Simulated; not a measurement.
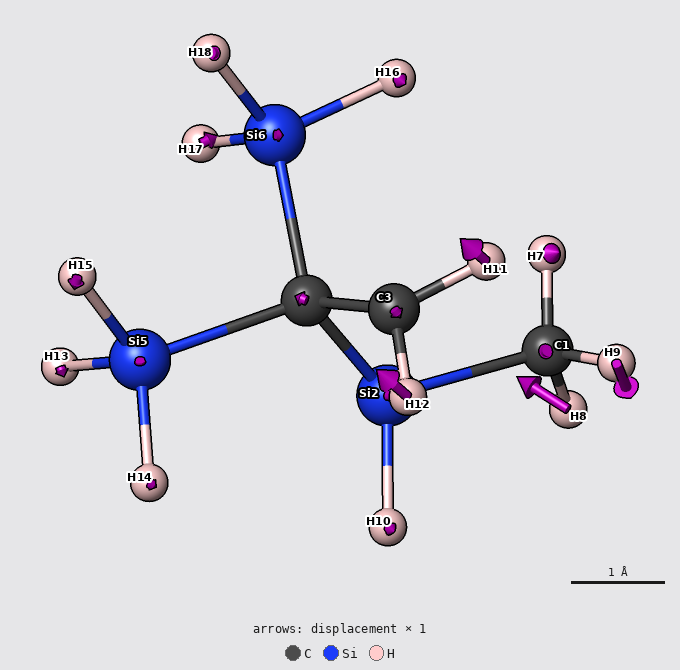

This is a relaxation of C$_{3}$H$_{12}$Si$_{3}$. The starting structure is drawn; purple arrows show the displacements, at their true length. The two geometries are superimposed by the best rigid fit.

A ball-and-stick model, seen at a tilt.

The run prepares the start of a later molecular dynamics calculation, from a guessed geometry.

Method: RKS B3LYP/STO-3G.

Input
```yaml
crystal:
  periodic: [false, false, false]
  atoms:
    - { symbol: C, position_ang: [2.1167, 0.6718, 1.377] }
    - { symbol: Si, position_ang: [0.9676, 0.8346, -0.1318] }
    - { symbol: C, position_ang: [0.4852, -1.3795, -0.4986] }
    - { symbol: C, position_ang: [-0.3363, -0.2245, -0.3523] }
    - { symbol: Si, position_ang: [-1.4558, 0.1868, -1.9076] }
    - { symbol: Si, position_ang: [-1.6328, -0.2609, 1.1044] }
    - { symbol: H, position_ang: [1.5196, 0.5334, 2.2804] }
    - { symbol: H, position_ang: [2.6643, 1.6646, 1.5015] }
    - { symbol: H, position_ang: [2.8003, -0.0759, 1.2977] }
    - { symbol: H, position_ang: [1.7775, 1.1111, -1.3214] }
    - { symbol: H, position_ang: [1.0122, -1.7807, 0.4146] }
    - { symbol: H, position_ang: [1.1444, -1.4872, -1.3651] }
    - { symbol: H, position_ang: [-2.1157, 1.5636, -1.7362] }
    - { symbol: H, position_ang: [-0.6206, 0.2382, -3.0789] }
    - { symbol: H, position_ang: [-2.5277, -0.8284, -2.0939] }
    - { symbol: H, position_ang: [-0.8993, -0.5777, 2.3734] }
    - { symbol: H, position_ang: [-2.2315, 1.092, 1.2865] }
    - { symbol: H, position_ang: [-2.7055, -1.27, 0.9021] }
basis:
  gaussian: { orbitals: STO-3G }
hamiltonian:
  xc: b3lyp
relax:
  f_tol: 0.02
  max_steps: 40
scf:
  lower_state_search: "off"
output:
  orbitals: {}
```

Command:
```bash
dft run input.yaml --threads 1 --pin off --max-ram 2048MiB --backend cpu --events-out ev --progress --plain --runs-dir out
```

### Describe the change and its energy.

The largest move after the best rigid fit is that of H9, 0.75 Å. By element the largest moves are H 0.75 Å, Si 0.58 Å, C 0.16 Å. Among the contacts that change: Si2–C3 2.296 → 1.834 Å, C3–C4 1.425 → 1.592 Å, Si2–C4 1.694 → 1.852 Å, Si5–H13 1.536 → 1.446 Å. New bonds form, among them: Si2–C3 (2.30 → 1.83 Å). Bond angles that change, for instance: Si2–C4–C3 94.4° → 63.8°, Si5–C4–Si6 102.5° → 114.2°, Si2–C4–Si6 115.2° → 120.3°. Over 15 accepted moves (18 points after the start) the energy falls by 3.368 eV. Largest force component: 9.4 eV/Å at the start, 0.0033 eV/Å at the end. The line search rejected the trial steps at points 11, 12, 14 of the run, counted from 0. The forces were under the threshold at step 13 (counted from 0), but the run went on from there.

Limits of the set-up: STO-3G is a minimal basis, so the numbers are rough.

Run time: the B3LYP/STO-3G relaxation behind this (18 atoms in its input) took 78 s on one thread of Arm Neoverse V1, with a peak memory of 0.12 GiB. The host was shared, so the time is rough. The program was a development build.
